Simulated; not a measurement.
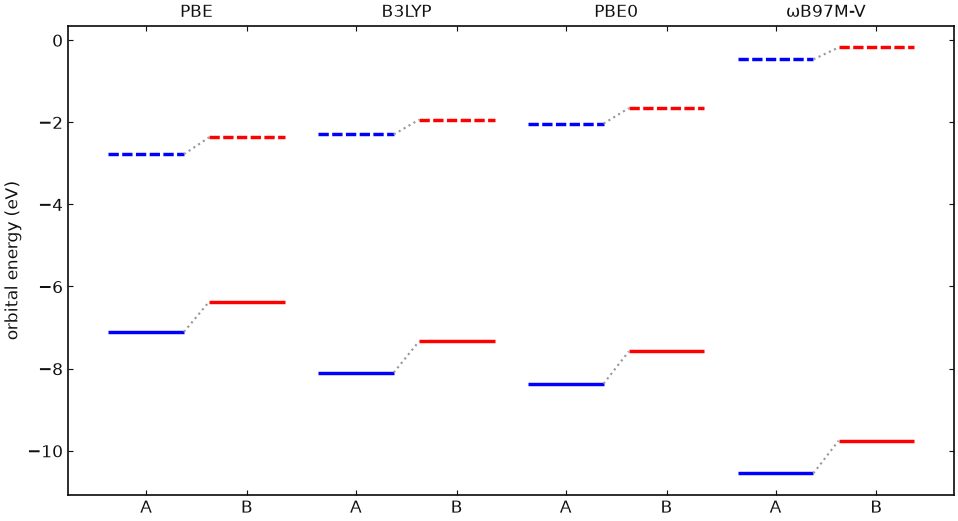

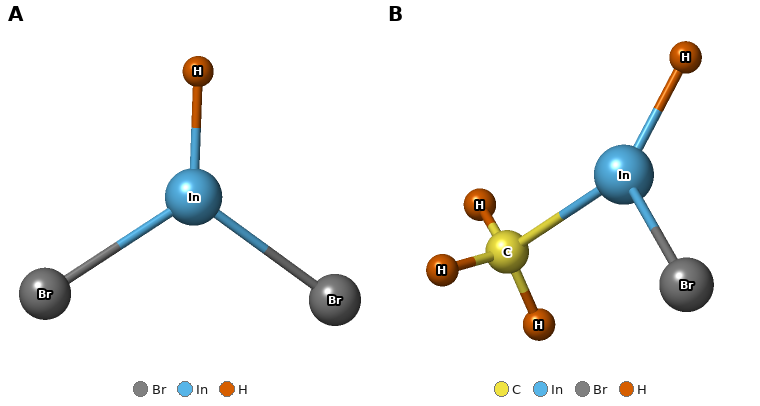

One change: A, InHBr₂ (SMILES [Br][InH][Br]), becomes B, CH₄BrIn (SMILES [CH3][InH][Br]). Br on In is replaced by CH₃. HOMO (solid) and LUMO (dashed) computed in def2-TZVPP at PBE0-D4/def2-TZVP geometries, both minima by their frequencies, gas phase.

Q: What does the change do to HOMO and LUMO?

A: PBE: the HOMO rises by 0.74 eV, the LUMO rises by 0.41 eV, and the separation goes from 4.33 to 4.00 eV. B3LYP: the HOMO rises by 0.76 eV, the LUMO rises by 0.36 eV, and the separation goes from 5.80 to 5.40 eV. PBE0: the HOMO rises by 0.78 eV, the LUMO rises by 0.38 eV, and the separation goes from 6.33 to 5.92 eV. ωB97M-V: the HOMO rises by 0.79 eV, the LUMO rises by 0.29 eV, and the separation goes from 10.08 to 9.58 eV.

Q: Do the functionals agree on the effect?

A: They agree on the direction for both levels; the HOMO shift lies between 0.74 and 0.79 eV and the LUMO shift between 0.29 and 0.41 eV, while the separations themselves differ by up to 5.8 eV between functionals.

Caveats: core potentials past krypton; spin-orbit coupling is left out, and with In it can shift these values.
